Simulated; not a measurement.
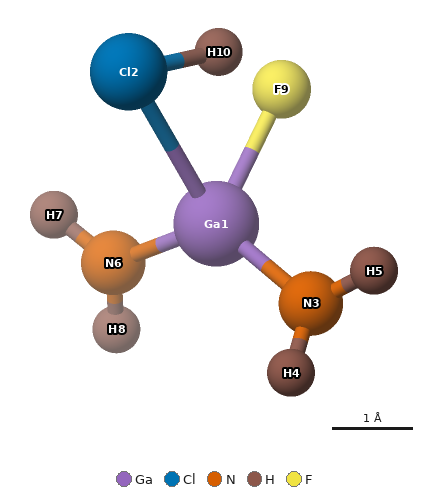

The starting structure (ball-and-stick view, seen at a tilt; atoms are numbered from 1 in the order of the input). Sticks mark near contacts.

Run report: GaN2H5ClF, molecular dynamics (part 1 of 4)

System: GaN2H5ClF.
Method: RHF/def2-SVP.

It belongs to a series of runs on one base structure; here: dynamics from the highest image of the converged band. Figures and captions count atoms from 1; the log counts them from 0 in places.

Input file
```yaml
crystal:
  periodic: [false, false, false]
  atoms:
    - { symbol: Ga, position_ang: [0.017192, 0.395971, -0.293944] }
    - { symbol: Cl, position_ang: [-0.064208, -0.12278, 2.250672] }
    - { symbol: "N", position_ang: [1.636052, 0.15473, -1.05293] }
    - { symbol: H, position_ang: [1.887303, -0.690297, -1.526393] }
    - { symbol: H, position_ang: [2.448412, 0.634252, -0.717799] }
    - { symbol: "N", position_ang: [-1.624432, -0.063719, -0.875126] }
    - { symbol: H, position_ang: [-2.434365, -0.085556, -0.288936] }
    - { symbol: H, position_ang: [-1.860631, -0.156971, -1.842444] }
    - { symbol: F, position_ang: [0.109314, 1.983555, 0.756108] }
    - { symbol: H, position_ang: [0.04186, 1.261915, 1.730492] }
basis:
  gaussian: { orbitals: def2-SVP }
hamiltonian:
  xc: hf
md:
  timestep: 0.5
  n_steps: 200
  ensemble: nve
  temperature: 100.0
  initial_velocities: maxwell_boltzmann
  seed: 11218
```

Run on 2 threads of Arm Neoverse V1, 24 GiB of memory available, shared host.

Run as:
```bash
dft run input.yaml --threads 2 --pin off --max-ram 3072MiB --backend cpu --events-out ev --progress --plain --runs-dir out
```

The program's output
```
Engine: dft, aarch64-unknown-linux-gnu
Functional definition: HF
  exchange = exact_x
  correlation = 0
1241 factors; integrals over basis functions are off by at most 4.6e-4 eV
mean field evaluation 1: about -70568.9416 eV, gradient 4.6e1 eV
mean field evaluation 2: about -70569.0032 eV, gradient 4.6e1 eV
mean field evaluation 4: about -70573.2020 eV, gradient 3.1e0 eV
mean field evaluation 8: about -70573.2350 eV, gradient 2.5e-4 eV
mean field -70573.23496789 eV, -2593.5185488131 hartree, gradient 1.7e-5 eV, S^2 0.000000; 0 other end points of the search recorded, 0 dependent functions left out
the calculation of the forces begins
reference -70573.23496789 eV, -2593.5185488131 hartree; 38, 38 occupied and 79, 79 virtual orbitals, 1241 factors
md step     0: t =     0.00 fs  T =   100.0 K  F+E_penalty+E_count = -70573.23496789 eV  E_kin = 0.103408 eV  conserved = -70573.13155989 eV  (36 SCF iters)
these checks for a lower state are left out or cut short: starts, cluster_reference, orbital_swaps, neighbouring_geometries, increment
1241 factors; integrals over basis functions are off by at most 4.4e-4 eV
mean field evaluation 16: about -70573.2305 eV, gradient 1.3e-5 eV
mean field -70573.23054049 eV, -2593.5183861093 hartree, gradient 2.7e-5 eV, S^2 0.000000; 0 other end points of the search recorded, 0 dependent functions left out
the calculation of the forces begins
reference -70573.23054049 eV, -2593.5183861093 hartree; 38, 38 occupied and 79, 79 virtual orbitals, 1241 factors
md step     1: t =     0.50 fs  T =    95.8 K  F+E_penalty+E_count = -70573.23054049 eV  E_kin = 0.099089 eV  conserved = -70573.13145151 eV  (29 SCF iters)
[... from here on the SCF iterations and repeated set-up lines of each step are left out, up to the last step ...]
md step     2: t =     1.00 fs  T =    85.0 K  F+E_penalty+E_count = -70573.21906477 eV  E_kin = 0.087946 eV  conserved = -70573.13111850 eV  (29 SCF iters)
md step     3: t =     1.50 fs  T =    72.5 K  F+E_penalty+E_count = -70573.20575038 eV  E_kin = 0.075022 eV  conserved = -70573.13072886 eV  (28 SCF iters)
md step     4: t =     2.00 fs  T =    63.9 K  F+E_penalty+E_count = -70573.19660837 eV  E_kin = 0.066103 eV  conserved = -70573.13050528 eV  (28 SCF iters)
md step     5: t =     2.50 fs  T =    62.4 K  F+E_penalty+E_count = -70573.19507074 eV  E_kin = 0.064492 eV  conserved = -70573.13057921 eV  (28 SCF iters)
md step     6: t =     3.00 fs  T =    66.8 K  F+E_penalty+E_count = -70573.20002076 eV  E_kin = 0.069127 eV  conserved = -70573.13089415 eV  (28 SCF iters)
md step     7: t =     3.50 fs  T =    72.9 K  F+E_penalty+E_count = -70573.20663627 eV  E_kin = 0.075387 eV  conserved = -70573.13124971 eV  (28 SCF iters)
md step     8: t =     4.00 fs  T =    75.4 K  F+E_penalty+E_count = -70573.20941372 eV  E_kin = 0.077972 eV  conserved = -70573.13144149 eV  (29 SCF iters)
md step     9: t =     4.50 fs  T =    71.5 K  F+E_penalty+E_count = -70573.20529554 eV  E_kin = 0.073914 eV  conserved = -70573.13138183 eV  (28 SCF iters)
md step    10: t =     5.00 fs  T =    61.9 K  F+E_penalty+E_count = -70573.19508652 eV  E_kin = 0.063965 eV  conserved = -70573.13112109 eV  (29 SCF iters)
md step    11: t =     5.50 fs  T =    50.2 K  F+E_penalty+E_count = -70573.18274989 eV  E_kin = 0.051957 eV  conserved = -70573.13079320 eV  (28 SCF iters)
md step    12: t =     6.00 fs  T =    41.4 K  F+E_penalty+E_count = -70573.17335806 eV  E_kin = 0.042816 eV  conserved = -70573.13054186 eV  (28 SCF iters)
md step    13: t =     6.50 fs  T =    39.0 K  F+E_penalty+E_count = -70573.17083282 eV  E_kin = 0.040366 eV  conserved = -70573.13046647 eV  (28 SCF iters)
md step    14: t =     7.00 fs  T =    44.3 K  F+E_penalty+E_count = -70573.17635468 eV  E_kin = 0.045759 eV  conserved = -70573.13059581 eV  (28 SCF iters)
md step    15: t =     7.50 fs  T =    55.1 K  F+E_penalty+E_count = -70573.18789896 eV  E_kin = 0.057017 eV  conserved = -70573.13088195 eV  (29 SCF iters)
md step    16: t =     8.00 fs  T =    67.5 K  F+E_penalty+E_count = -70573.20100457 eV  E_kin = 0.069793 eV  conserved = -70573.13121196 eV  (28 SCF iters)
md step    17: t =     8.50 fs  T =    76.5 K  F+E_penalty+E_count = -70573.21057557 eV  E_kin = 0.079135 eV  conserved = -70573.13144012 eV  (28 SCF iters)
md step    18: t =     9.00 fs  T =    79.0 K  F+E_penalty+E_count = -70573.21316370 eV  E_kin = 0.081717 eV  conserved = -70573.13144625 eV  (28 SCF iters)
md step    19: t =     9.50 fs  T =    75.0 K  F+E_penalty+E_count = -70573.20879330 eV  E_kin = 0.077586 eV  conserved = -70573.13120739 eV  (28 SCF iters)
md step    20: t =    10.00 fs  T =    68.1 K  F+E_penalty+E_count = -70573.20124156 eV  E_kin = 0.070403 eV  conserved = -70573.13083876 eV  (28 SCF iters)
md step    21: t =    10.50 fs  T =    63.5 K  F+E_penalty+E_count = -70573.19621284 eV  E_kin = 0.065662 eV  conserved = -70573.13055094 eV  (28 SCF iters)
md step    22: t =    11.00 fs  T =    65.4 K  F+E_penalty+E_count = -70573.19812099 eV  E_kin = 0.067600 eV  conserved = -70573.13052108 eV  (26 SCF iters)
md step    23: t =    11.50 fs  T =    74.1 K  F+E_penalty+E_count = -70573.20742244 eV  E_kin = 0.076656 eV  conserved = -70573.13076650 eV  (28 SCF iters)
md step    24: t =    12.00 fs  T =    86.3 K  F+E_penalty+E_count = -70573.22035617 eV  E_kin = 0.089224 eV  conserved = -70573.13113169 eV  (27 SCF iters)
md step    25: t =    12.50 fs  T =    96.6 K  F+E_penalty+E_count = -70573.23127981 eV  E_kin = 0.099879 eV  conserved = -70573.13140120 eV  (36 SCF iters)
md step    26: t =    13.00 fs  T =   101.1 K  F+E_penalty+E_count = -70573.23594863 eV  E_kin = 0.104511 eV  conserved = -70573.13143722 eV  (35 SCF iters)
md step    27: t =    13.50 fs  T =    99.1 K  F+E_penalty+E_count = -70573.23367607 eV  E_kin = 0.102435 eV  conserved = -70573.13124073 eV  (28 SCF iters)
md step    28: t =    14.00 fs  T =    93.3 K  F+E_penalty+E_count = -70573.22739672 eV  E_kin = 0.096475 eV  conserved = -70573.13092139 eV  (28 SCF iters)
md step    29: t =    14.50 fs  T =    88.4 K  F+E_penalty+E_count = -70573.22201977 eV  E_kin = 0.091393 eV  conserved = -70573.13062627 eV  (28 SCF iters)
md step    30: t =    15.00 fs  T =    88.6 K  F+E_penalty+E_count = -70573.22213981 eV  E_kin = 0.091663 eV  conserved = -70573.13047702 eV  (28 SCF iters)
md step    31: t =    15.50 fs  T =    96.3 K  F+E_penalty+E_count = -70573.23010610 eV  E_kin = 0.099573 eV  conserved = -70573.13053358 eV  (28 SCF iters)
md step    32: t =    16.00 fs  T =   110.5 K  F+E_penalty+E_count = -70573.24506160 eV  E_kin = 0.114281 eV  conserved = -70573.13078094 eV  (28 SCF iters)
md step    33: t =    16.50 fs  T =   127.7 K  F+E_penalty+E_count = -70573.26318863 eV  E_kin = 0.132056 eV  conserved = -70573.13113216 eV  (28 SCF iters)
md step    34: t =    17.00 fs  T =   142.8 K  F+E_penalty+E_count = -70573.27910487 eV  E_kin = 0.147656 eV  conserved = -70573.13144903 eV  (35 SCF iters)
md step    35: t =    17.50 fs  T =   151.3 K  F+E_penalty+E_count = -70573.28804741 eV  E_kin = 0.156460 eV  conserved = -70573.13158751 eV  (35 SCF iters)
md step    36: t =    18.00 fs  T =   151.5 K  F+E_penalty+E_count = -70573.28809552 eV  E_kin = 0.156631 eV  conserved = -70573.13146482 eV  (35 SCF iters)
md step    37: t =    18.50 fs  T =   145.3 K  F+E_penalty+E_count = -70573.28137264 eV  E_kin = 0.150249 eV  conserved = -70573.13112371 eV  (35 SCF iters)
md step    38: t =    19.00 fs  T =   137.9 K  F+E_penalty+E_count = -70573.27330546 eV  E_kin = 0.142570 eV  conserved = -70573.13073571 eV  (35 SCF iters)
md step    39: t =    19.50 fs  T =   134.8 K  F+E_penalty+E_count = -70573.26995544 eV  E_kin = 0.139443 eV  conserved = -70573.13051289 eV  (28 SCF iters)
md step    40: t =    20.00 fs  T =   139.5 K  F+E_penalty+E_count = -70573.27479429 eV  E_kin = 0.144223 eV  conserved = -70573.13057152 eV  (26 SCF iters)
md step    41: t =    20.50 fs  T =   150.9 K  F+E_penalty+E_count = -70573.28694973 eV  E_kin = 0.156093 eV  conserved = -70573.13085640 eV  (27 SCF iters)
md step    42: t =    21.00 fs  T =   165.2 K  F+E_penalty+E_count = -70573.30203282 eV  E_kin = 0.170843 eV  conserved = -70573.13119028 eV  (27 SCF iters)
md step    43: t =    21.50 fs  T =   177.4 K  F+E_penalty+E_count = -70573.31482628 eV  E_kin = 0.183427 eV  conserved = -70573.13139883 eV  (35 SCF iters)
md step    44: t =    22.00 fs  T =   184.3 K  F+E_penalty+E_count = -70573.32198888 eV  E_kin = 0.190585 eV  conserved = -70573.13140394 eV  (36 SCF iters)
md step    45: t =    22.50 fs  T =   185.8 K  F+E_penalty+E_count = -70573.32332266 eV  E_kin = 0.192084 eV  conserved = -70573.13123888 eV  (36 SCF iters)
md step    46: t =    23.00 fs  T =   184.0 K  F+E_penalty+E_count = -70573.32132102 eV  E_kin = 0.190317 eV  conserved = -70573.13100356 eV  (26 SCF iters)
md step    47: t =    23.50 fs  T =   182.6 K  F+E_penalty+E_count = -70573.31963100 eV  E_kin = 0.188822 eV  conserved = -70573.13080929 eV  (27 SCF iters)
md step    48: t =    24.00 fs  T =   184.3 K  F+E_penalty+E_count = -70573.32129625 eV  E_kin = 0.190560 eV  conserved = -70573.13073667 eV  (27 SCF iters)
md step    49: t =    24.50 fs  T =   190.2 K  F+E_penalty+E_count = -70573.32746630 eV  E_kin = 0.196653 eV  conserved = -70573.13081317 eV  (35 SCF iters)
md step    50: t =    25.00 fs  T =   199.2 K  F+E_penalty+E_count = -70573.33696558 eV  E_kin = 0.205962 eV  conserved = -70573.13100385 eV  (26 SCF iters)
md step    51: t =    25.50 fs  T =   208.5 K  F+E_penalty+E_count = -70573.34686528 eV  E_kin = 0.215647 eV  conserved = -70573.13121816 eV  (28 SCF iters)
md step    52: t =    26.00 fs  T =   215.3 K  F+E_penalty+E_count = -70573.35392536 eV  E_kin = 0.222586 eV  conserved = -70573.13133904 eV  (28 SCF iters)
md step    53: t =    26.50 fs  T =   217.7 K  F+E_penalty+E_count = -70573.35641287 eV  E_kin = 0.225135 eV  conserved = -70573.13127779 eV  (28 SCF iters)
md step    54: t =    27.00 fs  T =   217.0 K  F+E_penalty+E_count = -70573.35546775 eV  E_kin = 0.224384 eV  conserved = -70573.13108355 eV  (28 SCF iters)
md step    55: t =    27.50 fs  T =   216.6 K  F+E_penalty+E_count = -70573.35478047 eV  E_kin = 0.223988 eV  conserved = -70573.13079204 eV  (27 SCF iters)
md step    56: t =    28.00 fs  T =   220.7 K  F+E_penalty+E_count = -70573.35889429 eV  E_kin = 0.228255 eV  conserved = -70573.13063952 eV  (26 SCF iters)
md step    57: t =    28.50 fs  T =   231.5 K  F+E_penalty+E_count = -70573.37012397 eV  E_kin = 0.239368 eV  conserved = -70573.13075556 eV  (27 SCF iters)
md step    58: t =    29.00 fs  T =   247.2 K  F+E_penalty+E_count = -70573.38667491 eV  E_kin = 0.255573 eV  conserved = -70573.13110165 eV  (27 SCF iters)
md step    59: t =    29.50 fs  T =   262.8 K  F+E_penalty+E_count = -70573.40324467 eV  E_kin = 0.271760 eV  conserved = -70573.13148468 eV  (36 SCF iters)
md step    60: t =    30.00 fs  T =   273.0 K  F+E_penalty+E_count = -70573.41393849 eV  E_kin = 0.282253 eV  conserved = -70573.13168542 eV  (36 SCF iters)
md step    61: t =    30.50 fs  T =   274.6 K  F+E_penalty+E_count = -70573.41560474 eV  E_kin = 0.284010 eV  conserved = -70573.13159516 eV  (35 SCF iters)
md step    62: t =    31.00 fs  T =   269.1 K  F+E_penalty+E_count = -70573.40953481 eV  E_kin = 0.278268 eV  conserved = -70573.13126661 eV  (35 SCF iters)
md step    63: t =    31.50 fs  T =   261.0 K  F+E_penalty+E_count = -70573.40072047 eV  E_kin = 0.269856 eV  conserved = -70573.13086400 eV  (27 SCF iters)
md step    64: t =    32.00 fs  T =   256.1 K  F+E_penalty+E_count = -70573.39535204 eV  E_kin = 0.264781 eV  conserved = -70573.13057141 eV  (27 SCF iters)
md step    65: t =    32.50 fs  T =   258.6 K  F+E_penalty+E_count = -70573.39797190 eV  E_kin = 0.267463 eV  conserved = -70573.13050855 eV  (28 SCF iters)
md step    66: t =    33.00 fs  T =   269.7 K  F+E_penalty+E_count = -70573.40957708 eV  E_kin = 0.278884 eV  conserved = -70573.13069327 eV  (28 SCF iters)
md step    67: t =    33.50 fs  T =   286.5 K  F+E_penalty+E_count = -70573.42730154 eV  E_kin = 0.296254 eV  conserved = -70573.13104802 eV  (27 SCF iters)
md step    68: t =    34.00 fs  T =   303.8 K  F+E_penalty+E_count = -70573.44561523 eV  E_kin = 0.314182 eV  conserved = -70573.13143360 eV  (29 SCF iters)
md step    69: t =    34.50 fs  T =   316.1 K  F+E_penalty+E_count = -70573.45852236 eV  E_kin = 0.326829 eV  conserved = -70573.13169372 eV  (27 SCF iters)
md step    70: t =    35.00 fs  T =   319.4 K  F+E_penalty+E_count = -70573.46203076 eV  E_kin = 0.330324 eV  conserved = -70573.13170676 eV  (35 SCF iters)
md step    71: t =    35.50 fs  T =   313.9 K  F+E_penalty+E_count = -70573.45603706 eV  E_kin = 0.324594 eV  conserved = -70573.13144299 eV  (27 SCF iters)
md step    72: t =    36.00 fs  T =   303.4 K  F+E_penalty+E_count = -70573.44473018 eV  E_kin = 0.313726 eV  conserved = -70573.13100407 eV  (29 SCF iters)
md step    73: t =    36.50 fs  T =   294.3 K  F+E_penalty+E_count = -70573.43495816 eV  E_kin = 0.304359 eV  conserved = -70573.13059919 eV  (28 SCF iters)
md step    74: t =    37.00 fs  T =   292.6 K  F+E_penalty+E_count = -70573.43298958 eV  E_kin = 0.302550 eV  conserved = -70573.13043930 eV  (35 SCF iters)
md step    75: t =    37.50 fs  T =   300.5 K  F+E_penalty+E_count = -70573.44130262 eV  E_kin = 0.310697 eV  conserved = -70573.13060520 eV  (27 SCF iters)
md step    76: t =    38.00 fs  T =   315.6 K  F+E_penalty+E_count = -70573.45736061 eV  E_kin = 0.326365 eV  conserved = -70573.13099544 eV  (27 SCF iters)
md step    77: t =    38.50 fs  T =   332.4 K  F+E_penalty+E_count = -70573.47513850 eV  E_kin = 0.343738 eV  conserved = -70573.13140018 eV  (26 SCF iters)
md step    78: t =    39.00 fs  T =   344.9 K  F+E_penalty+E_count = -70573.48827930 eV  E_kin = 0.356685 eV  conserved = -70573.13159431 eV  (34 SCF iters)
md step    79: t =    39.50 fs  T =   349.6 K  F+E_penalty+E_count = -70573.49313683 eV  E_kin = 0.361554 eV  conserved = -70573.13158326 eV  (35 SCF iters)
md step    80: t =    40.00 fs  T =   346.6 K  F+E_penalty+E_count = -70573.48974780 eV  E_kin = 0.358378 eV  conserved = -70573.13136985 eV  (35 SCF iters)
md step    81: t =    40.50 fs  T =   338.8 K  F+E_penalty+E_count = -70573.48140850 eV  E_kin = 0.350348 eV  conserved = -70573.13106077 eV  (28 SCF iters)
md step    82: t =    41.00 fs  T =   330.9 K  F+E_penalty+E_count = -70573.47297931 eV  E_kin = 0.342204 eV  conserved = -70573.13077556 eV  (27 SCF iters)
md step    83: t =    41.50 fs  T =   327.2 K  F+E_penalty+E_count = -70573.46896465 eV  E_kin = 0.338349 eV  conserved = -70573.13061516 eV  (28 SCF iters)
md step    84: t =    42.00 fs  T =   330.0 K  F+E_penalty+E_count = -70573.47189000 eV  E_kin = 0.341251 eV  conserved = -70573.13063912 eV  (27 SCF iters)
md step    85: t =    42.50 fs  T =   339.0 K  F+E_penalty+E_count = -70573.48137126 eV  E_kin = 0.350528 eV  conserved = -70573.13084340 eV  (28 SCF iters)
md step    86: t =    43.00 fs  T =   351.1 K  F+E_penalty+E_count = -70573.49422654 eV  E_kin = 0.363081 eV  conserved = -70573.13114523 eV  (28 SCF iters)
md step    87: t =    43.50 fs  T =   362.1 K  F+E_penalty+E_count = -70573.50581417 eV  E_kin = 0.374413 eV  conserved = -70573.13140083 eV  (27 SCF iters)
md step    88: t =    44.00 fs  T =   368.2 K  F+E_penalty+E_count = -70573.51226176 eV  E_kin = 0.380790 eV  conserved = -70573.13147157 eV  (28 SCF iters)
md step    89: t =    44.50 fs  T =   368.7 K  F+E_penalty+E_count = -70573.51254973 eV  E_kin = 0.381237 eV  conserved = -70573.13131316 eV  (28 SCF iters)
md step    90: t =    45.00 fs  T =   365.6 K  F+E_penalty+E_count = -70573.50912477 eV  E_kin = 0.378102 eV  conserved = -70573.13102254 eV  (28 SCF iters)
md step    91: t =    45.50 fs  T =   363.2 K  F+E_penalty+E_count = -70573.50640606 eV  E_kin = 0.375609 eV  conserved = -70573.13079666 eV  (27 SCF iters)
md step    92: t =    46.00 fs  T =   364.7 K  F+E_penalty+E_count = -70573.50793184 eV  E_kin = 0.377170 eV  conserved = -70573.13076226 eV  (28 SCF iters)
md step    93: t =    46.50 fs  T =   370.7 K  F+E_penalty+E_count = -70573.51422277 eV  E_kin = 0.383292 eV  conserved = -70573.13093084 eV  (27 SCF iters)
md step    94: t =    47.00 fs  T =   378.6 K  F+E_penalty+E_count = -70573.52270919 eV  E_kin = 0.391541 eV  conserved = -70573.13116800 eV  (28 SCF iters)
md step    95: t =    47.50 fs  T =   385.3 K  F+E_penalty+E_count = -70573.52974248 eV  E_kin = 0.398430 eV  conserved = -70573.13131254 eV  (28 SCF iters)
md step    96: t =    48.00 fs  T =   388.5 K  F+E_penalty+E_count = -70573.53303765 eV  E_kin = 0.401753 eV  conserved = -70573.13128489 eV  (28 SCF iters)
md step    97: t =    48.50 fs  T =   388.6 K  F+E_penalty+E_count = -70573.53292857 eV  E_kin = 0.401810 eV  conserved = -70573.13111849 eV  (28 SCF iters)
md step    98: t =    49.00 fs  T =   387.8 K  F+E_penalty+E_count = -70573.53191356 eV  E_kin = 0.400996 eV  conserved = -70573.13091734 eV  (28 SCF iters)
md step    99: t =    49.50 fs  T =   389.0 K  F+E_penalty+E_count = -70573.53308185 eV  E_kin = 0.402292 eV  conserved = -70573.13079023 eV  (35 SCF iters)
md step   100: t =    50.00 fs  T =   394.2 K  F+E_penalty+E_count = -70573.53841964 eV  E_kin = 0.407618 eV  conserved = -70573.13080176 eV  (28 SCF iters)
md step   101: t =    50.50 fs  T =   403.1 K  F+E_penalty+E_count = -70573.54777822 eV  E_kin = 0.416826 eV  conserved = -70573.13095231 eV  (27 SCF iters)
md step   102: t =    51.00 fs  T =   413.6 K  F+E_penalty+E_count = -70573.55885083 eV  E_kin = 0.427670 eV  conserved = -70573.13118132 eV  (28 SCF iters)
md step   103: t =    51.50 fs  T =   422.3 K  F+E_penalty+E_count = -70573.56811873 eV  E_kin = 0.436731 eV  conserved = -70573.13138816 eV  (29 SCF iters)
md step   104: t =    52.00 fs  T =   426.4 K  F+E_penalty+E_count = -70573.57243095 eV  E_kin = 0.440963 eV  conserved = -70573.13146834 eV  (28 SCF iters)
md step   105: t =    52.50 fs  T =   424.8 K  F+E_penalty+E_count = -70573.57063458 eV  E_kin = 0.439275 eV  conserved = -70573.13135920 eV  (28 SCF iters)
md step   106: t =    53.00 fs  T =   419.1 K  F+E_penalty+E_count = -70573.56451329 eV  E_kin = 0.433428 eV  conserved = -70573.13108496 eV  (28 SCF iters)
```

The run behind this (10 atoms in its input) needed 6.7 min (wall time) on 2 threads of Arm Neoverse V1. The machine was shared, so the time is rough. The program was a development build.
